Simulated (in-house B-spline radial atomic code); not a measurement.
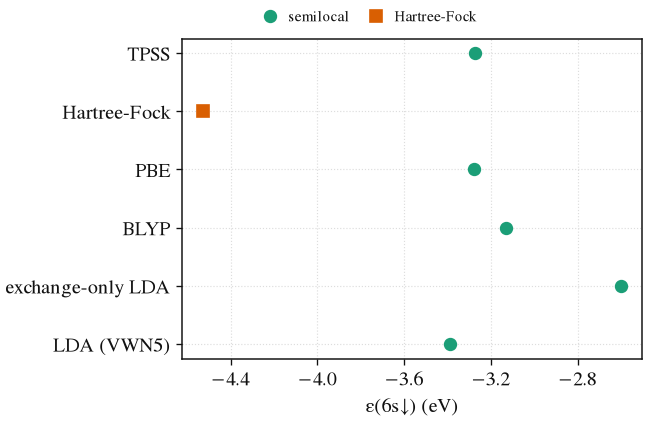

System: the neutral samarium atom, configuration [Xe] 4f6 6s2 (high spin). All runs are non-relativistic, spin-polarised and spherical, computed with an in-house B-spline radial code. Hartree-Fock is the average over the configuration. The plot shows the eigenvalue (eV) of the 6s down orbital by 6 methods.

Q: How much do the methods differ, and in which order?

A: The deepest is Hartree-Fock (−4.53) and the shallowest exchange-only LDA (−2.60), a spread of 1.93 eV. In order (eV): Hartree-Fock (−4.53), LDA (VWN5) (−3.39), PBE (−3.28), TPSS (−3.27), BLYP (−3.13), exchange-only LDA (−2.60). On the whole, exact exchange removes self-interaction and deepens occupied levels.

Timing: 6 timed runs behind this took 0.25 to 0.52 s of wall time each (median 0.36 s), on one thread (processor not recorded).
